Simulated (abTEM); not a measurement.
# Atom columns of ScGa₃ along [001]: a STEM simulation

ScGa₃ (space group Pm3̄m, No. 221), with a = 4.117 Å. Multislice simulation (abTEM) with 300 keV electrons focused to a probe of 18 mrad half-angle, through 33 Å of crystal along [001], with the atoms at rest. The potential is that of free atoms plus the change by bonding from a PBE density from GPAW (a 450 eV cutoff and 6 × 6 × 6 k-points). The annular bright-field detector collects from 9 to 18 mrad.

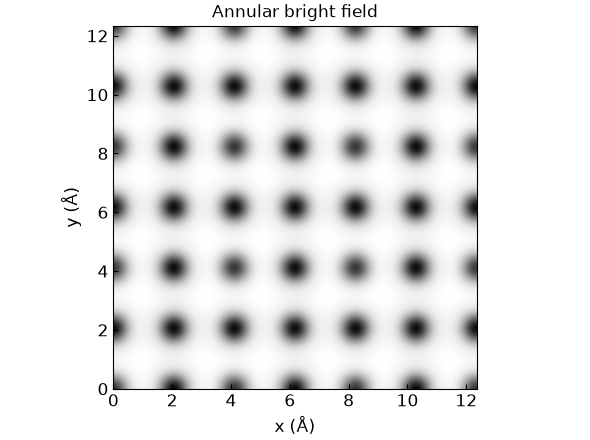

In the annular bright field atoms are dark: the Ga column lies about 37 % under the open gap and Sc about 30 %.

The run (abTEM, STEM image, ScGa3) took 20 s on 1 thread of Arm Neoverse N1, shared host.
